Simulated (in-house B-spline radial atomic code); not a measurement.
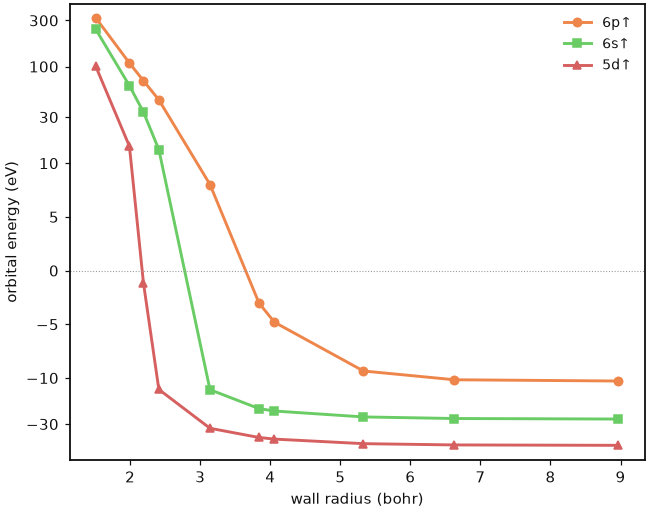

Atomic astatine (At) in the configuration [Xe] 4f14 5d10 6s2 6p5 (high spin). It is put inside a hard spherical wall of varying radius. Theory: scalar-relativistic (spin-free one-electron X2C) Hartree-Fock, spin-polarised, average of configuration, Fermi nucleus, hard spherical wall, basis-set limit (computed with an in-house B-spline radial code). The plot shows the outer orbital energies (spin up), on a scale that is linear within ±10 eV and logarithmic beyond.

Q: How do the levels move, and do any cross?

A: The levels rise as the wall closes in: 6p↑ goes from −10.7 eV at 8.97 bohr to 318.8 eV at 1.51 bohr and passes zero between 3.84 and 3.14 bohr. No two of the levels drawn cross. The fastest to rise is 6p↑ (by 329.5 eV), the slowest 5d↑ (by 150.1 eV): the wall presses hardest on the most extended orbitals.

Cost: 10 timed runs behind this took 0.26 to 0.37 s of wall time each (median 0.32 s), on one thread (processor not recorded).
